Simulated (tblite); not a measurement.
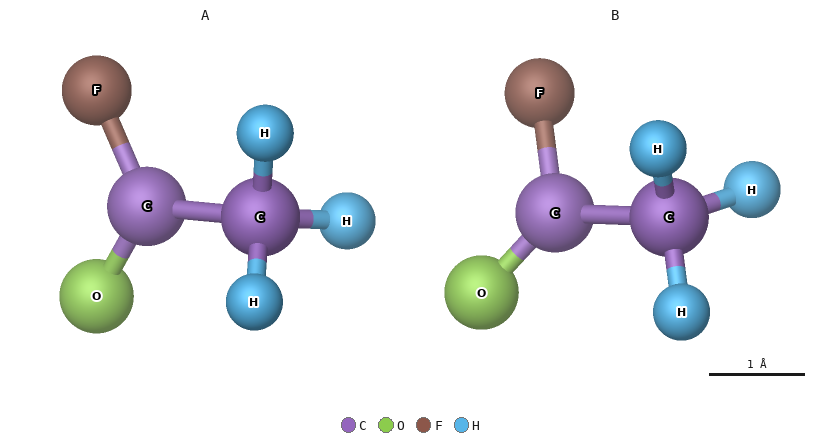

Two geometries of C2H3FO, drawn at one scale. One is the start of a relaxation, the other its converged end. The picture is a ball-and-stick view, seen from a free direction.

Theory: GFN2-xTB geometry optimisation, gas phase (tblite). 

**Which one is relaxed?**

Structure B is the relaxed one. The F atom moves most after the best rigid fit: 0.47 Å. Largest moves by element: F 0.47 Å, O 0.41 Å, H 0.34 Å, C 0.07 Å. Some distances before and after: C–O 1.240 → 1.178 Å, C–F 1.344 → 1.369 Å, C–H 1.102 → 1.089 Å, C–C 1.480 → 1.485 Å. Bond angles that change, for instance: C–C–F 118.2° → 110.2°, C–C–O 124.8° → 130.8°, O–C–F 117.0° → 119.1°. Groups turn about C–C by about 40°. After 44 geometry steps the energy has fallen by 20.4 kJ/mol. The run took 0.12 s on 1 thread of Arm Neoverse V1 (shared host).
